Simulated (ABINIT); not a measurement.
# Atomic motion in the optical modes of CdH₂

CdH₂ (space group P3̄m1, No. 164), a = 3.064 Å and c = 4.250 Å. Drawn are two of the zone-centre modes. The arrows give direction and relative size of each atom's displacement. Modes computed with LDA in ABINIT (a plane-wave cutoff of 490 eV and 9 × 9 × 6 k-points), at the computed lattice constants.

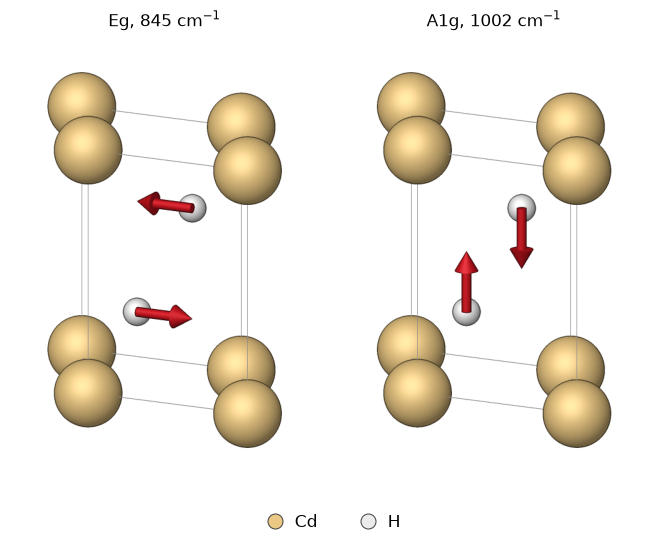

The Eg mode at 845 cm⁻¹ is twofold, so the motion can also point elsewhere; in it only H atoms move. The A1g mode at 1002 cm⁻¹: the Cd atom stays at rest and the H atoms move.

The structure was drawn up for calculations; no measured crystal of this kind stands behind it.

Wall times in the study that this comes from, which may hold more runs than are used here (ABINIT, LDA, CdH2, 3 atoms, k-mesh 9×9×6, cutoff 18 Ha), on shared hosts:

| run | hardware | wall time |
| --- | --- | --- |
| single point | 4 MPI ranks of Intel Xeon at 2.70GHz | 20 s |
| zone-centre linear response | 4 MPI ranks of Intel Xeon at 2.70GHz | 8.4 min |
| zone-centre analysis | 1 thread of Intel Xeon at 2.70GHz | 0.66 s |

Each time is that of one step. Some steps read the files of earlier runs, which need not all be listed here.
